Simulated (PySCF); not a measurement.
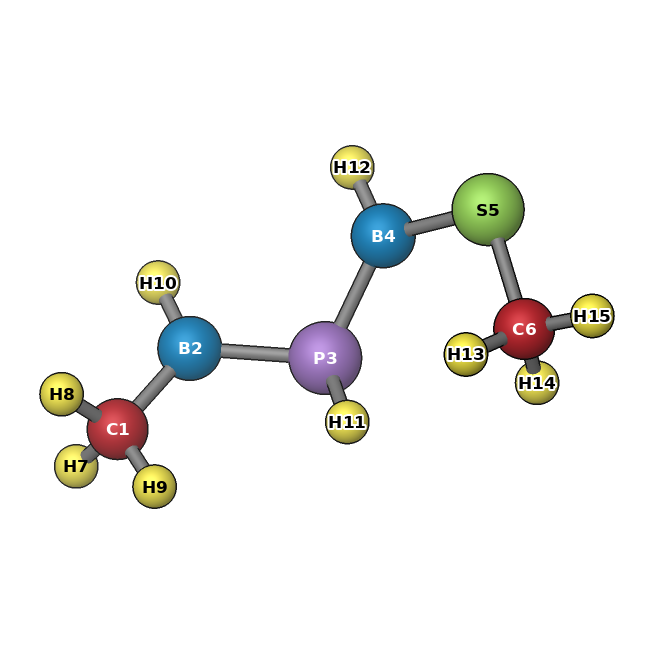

Computed geometry: GFN2-xTB optimisation. No frequency run is at hand to confirm it as a minimum. Method: B3LYP/pcJ-1 indirect spin-spin coupling, non-relativistic, gas phase (PySCF 2.14.0). Isotopes: 11B, 13C, 1H, 31P, 33S.

Give the spin–spin coupling constants of these pairs, with the number of bonds between them: P3/B4, C1/P3, B2/H7, B2/H11, B2/B4, P3/S5, P3/H10, B2/S5, P3/H9, B4/H15, B4/H10.

```tsv
pair	bonds apart	J (Hz)
P3, B4	1	92.8
C1, P3	2	0.7
B2, H7	2	−4.4
B2, H11	2	1.7
B2, B4	2	3.1
P3, S5	2	−6.2
P3, H10	2	36.9
B2, S5	3	0.8
P3, H9	3	18.8
B4, H15	3	8.2
B4, H10	3	1.0
```

The geometry is semi-empirical. Around B, P such bond lengths and angles can be off by a tenth of an ångström or more and by several degrees, and values that hang on the shape move with them.

Cost: the B3LYP/pcJ-1 indirect spin-spin coupling run behind this (15 atoms in its input) took 1.8 min on one thread (processor not recorded).
